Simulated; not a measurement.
# Neighbours in ZnCd₃Te₄, shell by shell

ZnCd₃Te₄ (space group P4̄3m, No. 215), a = 6.448 Å. Cell and atoms were relaxed with r²SCAN.

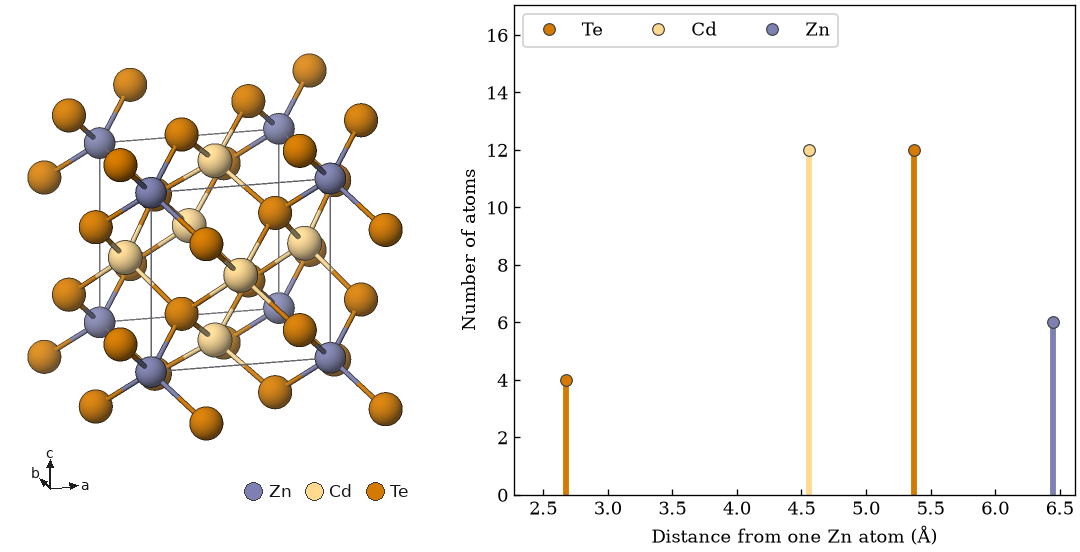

Counting outward from one Zn, the atoms come in shells: 4 Te at 2.67 Å, 12 Cd at 4.56 Å, 12 Te at 5.37 Å and 6 Zn at 6.45 Å. These are the distances at which a pair distribution function of the crystal peaks. The nearest other Zn atoms lie 6.45 Å away, 2.41 times as far as the first shell.

| distance (Å) | element | atoms |
| --- | --- | --- |
| 2.675 | Te | 4 |
| 4.560 | Cd | 12 |
| 5.368 | Te | 12 |
| 6.448 | Zn | 6 |

The structure was constructed for the calculation and doesn't come from an experiment.

Measured cost: 96 s on 4 threads of Intel Xeon at 2.50GHz (Skylake/Cascade Lake), shared host (cell relaxation, r2SCAN, ZnCd3Te4, 8 atoms, k-mesh 4×4×4, cutoff 500 eV).
